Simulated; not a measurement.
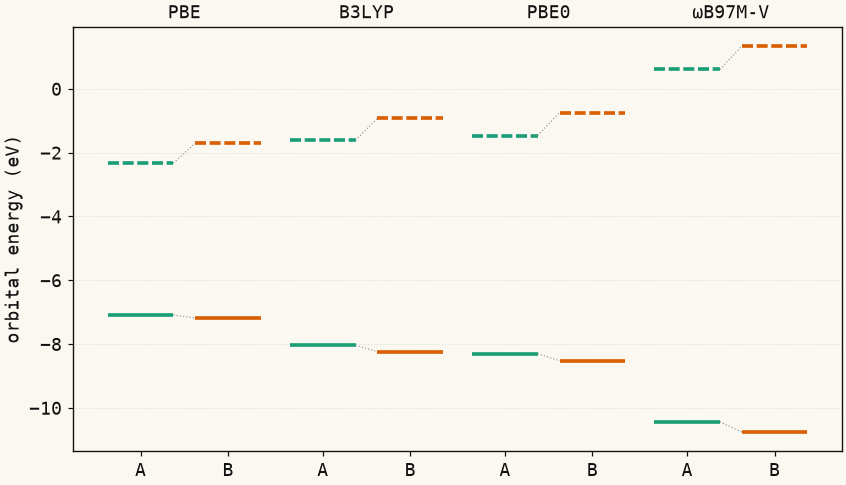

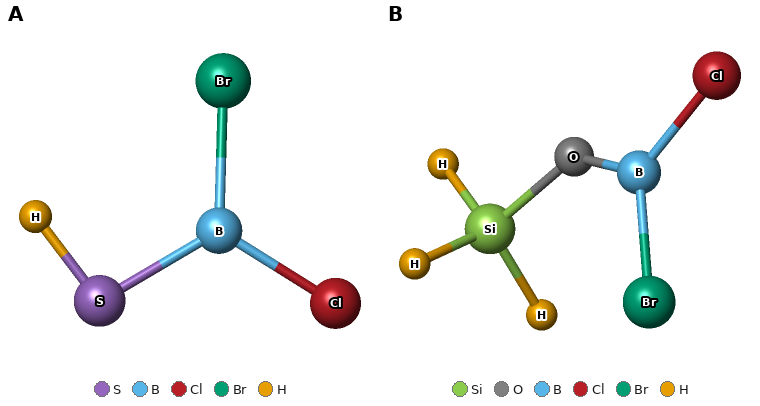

One change: A, BHSBrCl (SMILES SB(Cl)Br), becomes B, BSiH₃OBrCl (SMILES [SiH3]OB(Cl)Br). SH on B is replaced by SiH₃O (bound through O). HOMO (solid) and LUMO (dashed) computed in def2-TZVPP at PBE0-D4/def2-TZVP geometries, both minima by their frequencies, gas phase. Empty levels above zero depend strongly on the basis.

### What does the change do to HOMO and LUMO?

PBE: the HOMO falls by 0.09 eV, the LUMO rises by 0.63 eV, and the separation goes from 4.76 to 5.48 eV. B3LYP: the HOMO falls by 0.21 eV, the LUMO rises by 0.69 eV, and the separation goes from 6.43 to 7.32 eV. PBE0: the HOMO falls by 0.22 eV, the LUMO rises by 0.72 eV, and the separation goes from 6.84 to 7.78 eV. ωB97M-V: the HOMO falls by 0.32 eV, the LUMO rises by 0.74 eV, and the separation goes from 11.04 to 12.10 eV.

### Do the functionals agree on the effect?

They agree on the direction for both levels; the HOMO shift lies between −0.32 and −0.09 eV and the LUMO shift between 0.63 and 0.74 eV, while the separations themselves differ by up to 6.6 eV between functionals.

Note: one conformer of each flexible molecule.
